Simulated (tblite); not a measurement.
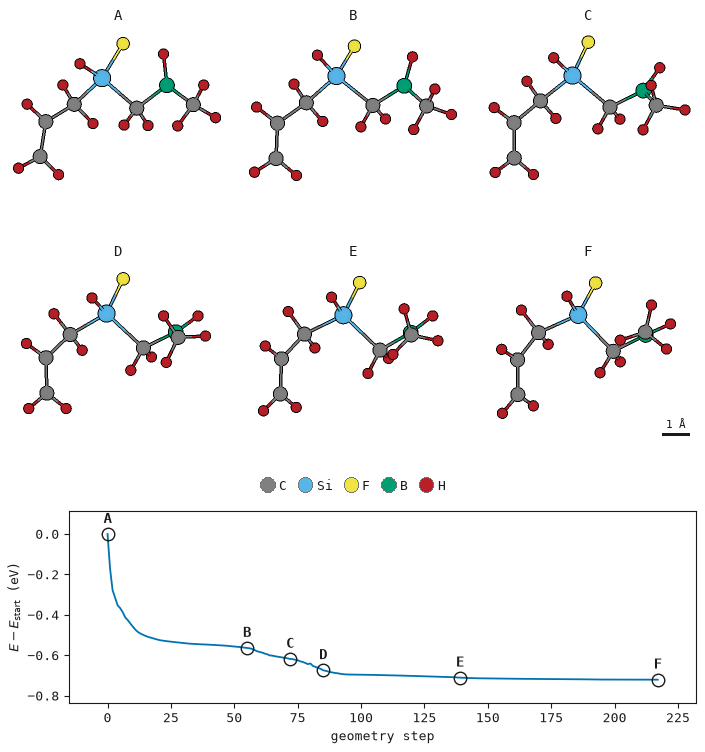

Frames of a relaxation of C5H12BFSi, marked on the history of the run. Style: ball-and-stick. Shown at a tilt.

Computed with GFN2-xTB geometry optimisation, gas phase (tblite 0.8.0). 

**Describe the path.**

Over 217 geometry steps the energy falls by 0.720 eV. An H atom moves most after the best rigid fit: 2.15 Å. By element the largest moves are H 2.15 Å, C 0.77 Å, B 0.69 Å, Si 0.25 Å, F 0.16 Å. Among the contacts that change: F–Si 1.688 → 1.623 Å, C–H 1.117 → 1.090 Å, C–Si 1.876 → 1.903 Å, C–H 1.104 → 1.078 Å. Bond angles that change, for instance: C–Si–H 108.0° → 115.1°, B–C–H 107.4° → 114.3°, C–C–Si 106.4° → 112.2°. Among other motions, groups turn about B–C by about 90°, C–Si by about 20°. From step 0 to 55: an H atom moves most (0.67 Å), energy −0.563 eV. From step 55 to 72: an H atom moves most (0.74 Å), energy −0.054 eV. From step 72 to 85: an H atom moves most (0.72 Å), energy −0.056 eV. From step 85 to 139: an H atom moves most (0.45 Å), energy −0.037 eV. From step 139 to 217: an H atom moves most (0.59 Å), energy −0.010 eV.

```csv
step,"E − E(0), eV"
0,0.0000
1,-0.1725
2,-0.2782
3,-0.3151
4,-0.3529
5,-0.3667
6,-0.3869
7,-0.4127
8,-0.4259
9,-0.4427
10,-0.4581
21,-0.5258
32,-0.5419
43,-0.5493
54,-0.5618
64,-0.6004
75,-0.6241
86,-0.6764
97,-0.6952
108,-0.6975
119,-0.7012
130,-0.7049
141,-0.7113
152,-0.7147
163,-0.7161
173,-0.7167
184,-0.7179
195,-0.7197
206,-0.7200
217,-0.7203
```

The GFN2-xTB geometry optimisation behind this (20 atoms in its input) took 12 s of wall time on one thread of Intel Xeon at 2.5 GHz, with a peak memory of 0.18 GiB. The host was shared with other jobs, which can slow a run.
